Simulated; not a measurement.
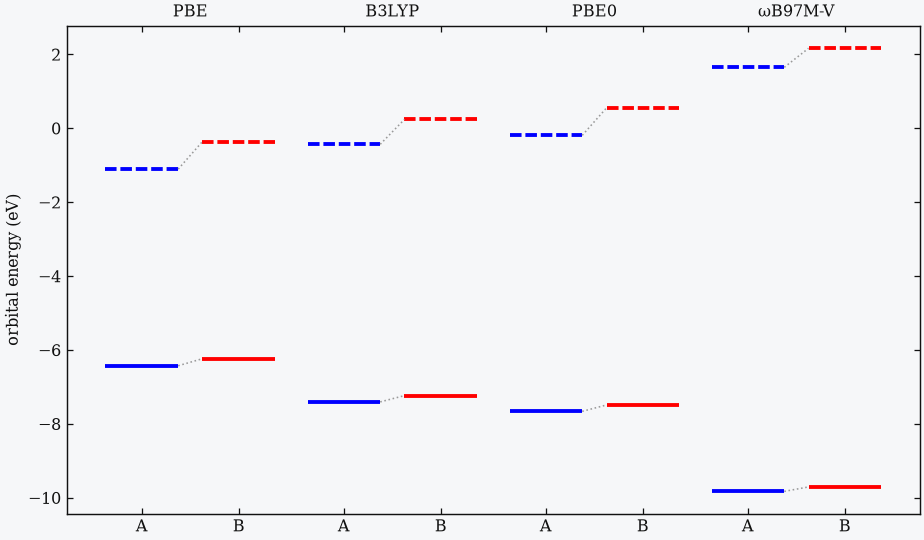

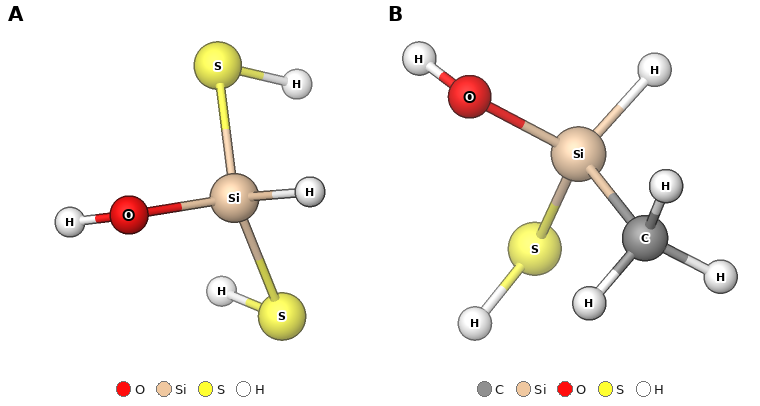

One change: A, SiH₄S₂O (SMILES O[SiH](S)S), becomes B, CH₆OSSi (SMILES C[Si@H](O)S). SH on Si is replaced by CH₃. HOMO (solid) and LUMO (dashed) computed in def2-TZVPP at PBE0-D4/def2-TZVP geometries, both minima by their frequencies, gas phase. Empty levels above zero depend strongly on the basis.

> What does the change do to HOMO and LUMO?

PBE: the HOMO rises by 0.19 eV, the LUMO rises by 0.75 eV, and the separation goes from 5.32 to 5.88 eV. B3LYP: the HOMO rises by 0.17 eV, the LUMO rises by 0.67 eV, and the separation goes from 6.97 to 7.48 eV. PBE0: the HOMO rises by 0.17 eV, the LUMO rises by 0.74 eV, and the separation goes from 7.47 to 8.04 eV. ωB97M-V: the HOMO rises by 0.12 eV, the LUMO rises by 0.51 eV, and the separation goes from 11.48 to 11.87 eV.

> Do the functionals agree on the effect?

They agree on the direction for both levels; the HOMO shift lies between 0.12 and 0.19 eV and the LUMO shift between 0.51 and 0.75 eV, while the separations themselves differ by up to 6.2 eV between functionals.
